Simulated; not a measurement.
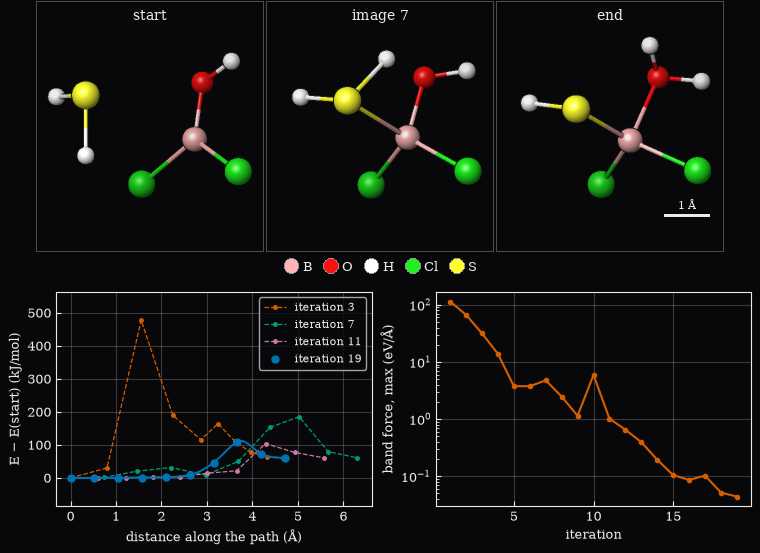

NEB run on BH3SOCl2, made up of BHOCl₂ and H₂S. Images are numbered from 0 (start) to 9 (end). The plot follows the band through its iterations. Style: ball-and-stick. Shown at a tilt.

Theory: RKS B3LYP-D4/cc-pVDZ. Run with 8 movable images; no climbing image; force threshold 0.05 eV/Å; iteration limit 60; starting path through a guess of the saddle point.

Judge this run.

The run is converged, with reservations. The band converged in 19 iterations. The largest component of the band force went from 110 to 0.044 eV/Å. No image climbed, so unless symmetry puts the highest image on the saddle point, the true maximum along this path can be higher. The first iteration put the highest image at 2175.8 kJ/mol. The highest point, image 7, lies 109.2 kJ/mol above the start and 48.2 kJ/mol above the end; the end is at +61.0 kJ/mol relative to the start.

Limits of the set-up: the start holds two separate molecules, 3.3 Å apart at their closest, whose relative position is a soft coordinate.

The run took 6.3 min on 2 threads of Arm Neoverse V2, with other jobs on the host, peak memory 0.23 GiB.
